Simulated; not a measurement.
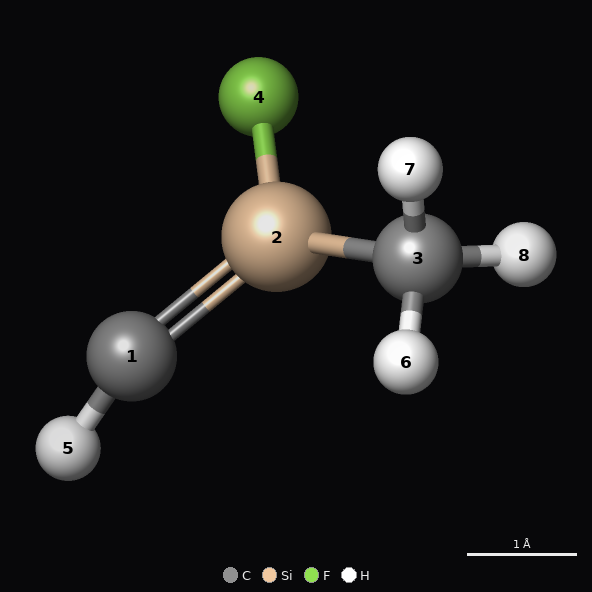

Numbered structure. Charge +1, singlet. Computed geometry: PBE0-D4/def2-TZVP optimisation. No frequency run is at hand to confirm it as a minimum.

Estimate the angles Si2–C1–H5, C1–Si2–C3, C1–Si2–F4, C3–Si2–F4, Si2–C3–H6, Si2–C3–H7, Si2–C3–H8, H6–C3–H7, H6–C3–H8, H7–C3–H8.

```tsv
angle	degrees
Si2–C1–H5	160.3
C1–Si2–C3	123.4
C1–Si2–F4	112.9
C3–Si2–F4	122.9
Si2–C3–H6	110.5
Si2–C3–H7	109.0
Si2–C3–H8	109.2
H6–C3–H7	109.5
H6–C3–H8	109.4
H7–C3–H8	109.3
```

Run time: the PBE0-D4/def2-TZVP relaxation behind this (8 atoms in its input) took 44 s on 2 threads of Arm Neoverse V2. The host was shared, so the time is rough. The program was a development build.
